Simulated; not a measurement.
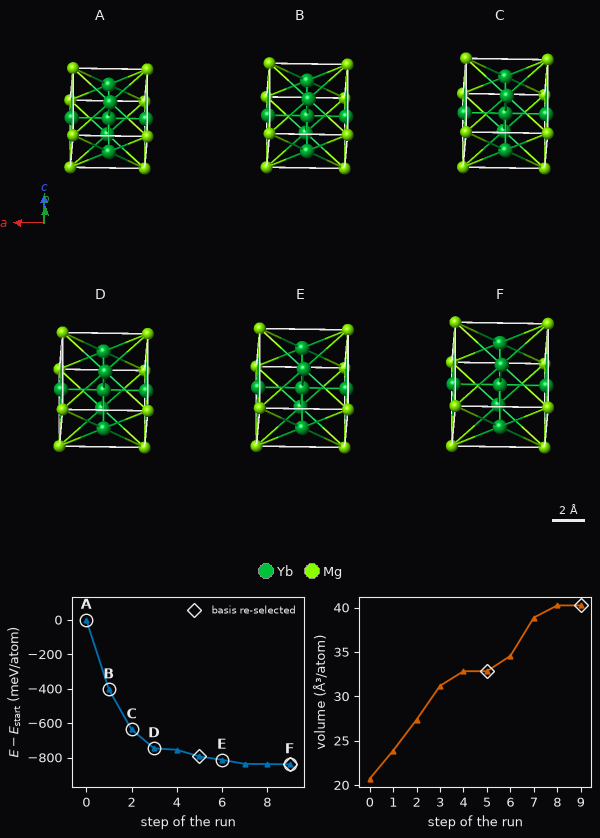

Frames of a relaxation of solid Yb4Mg (a generated structure, set up in Pm-3m) (coarse preliminary run), marked on the history of the run. The picture is a ball-and-stick view of the cell of the calculation, seen from a free direction.

All numbers below come from an electronic-structure code, DFT PBE, scalar-relativistic, plane waves, PAW.

Input file:
```yaml
crystal:
  lattice:
    - [4.69560226, 0.0, 0.0]
    - [0.0, 4.69560226, 0.0]
    - [0.0, 0.0, 4.69560226]
  atoms:
    - { symbol: Yb, position: [0.5, 0.5, 0.5] }
    - { symbol: Yb, position: [0.0, 0.5, 0.5] }
    - { symbol: Yb, position: [0.5, 0.0, 0.5] }
    - { symbol: Yb, position: [0.5, 0.5, 0.0] }
    - { symbol: Mg, position: [0.0, 0.0, 0.0] }
basis:
  ecutwfc: 420
kpoints:
  mp_grid: { grid: [4, 4, 4] }
hamiltonian:
  xc: pbe
scf:
  occupations: { method: gaussian, width: 0.1 }
  lower_state_search: "off"
output:
  forces: true
  stress: true
  eigenvalues: true
relax:
  adjacent_minimum: "off"
  f_tol: 0.04
  max_steps: 70
  cell: { stress_tol: 0.4 }
```

Launched with:
```bash
dft run input.yaml --threads 1 --pin off --max-ram 2560MiB --backend cpu --events-out ev --progress --plain --runs-dir out
```

Question: What happens along the run?

Answer: After 7 accepted moves (9 points after the start) the energy has fallen by 839 meV per atom. All forces vanish by symmetry, so only the cell relaxes. Pressure: 27.25 GPa at the start and 0.01 GPa at the end. The SCF was repeated twice at an unchanged geometry on a basis and grid sized afresh for the cell, which shifted the energy by 38.9 meV per atom at most. No atom moves by more than 0.005 Å relative to the cell. The drawn cell changes as follows: a = b = c 4.696 → 5.860 Å (+24.8 %); the volume changes by +94.3 %. Near-neighbour distances that change, for instance: Yb2–Mg5 3.320 → 4.144 Å, Yb2–Yb3 3.320 → 4.144 Å, Yb1–Yb2 2.348 → 2.930 Å. The space group stays Pm-3m (No. 221). Energy changes below include the shifts from bases selected anew. From step 0 to 1: volume +15.3 %, energy −404 meV per atom. From step 1 to 2: volume +14.6 %, energy −232 meV per atom. From step 2 to 3: volume +13.9 %, energy −110 meV per atom. From step 3 to 6: volume +10.8 %, energy −66.6 meV per atom. From step 6 to 9: volume +16.5 %, energy −26.4 meV per atom.

Limits of the set-up: 4f states are treated without a Hubbard U.

Cost: the PBE cell relaxation behind this (5 atoms in its input) took 91 s (wall time) on one thread of Arm Neoverse V2, with a peak memory of 0.46 GiB. The host was shared with other jobs. The program was a development build.
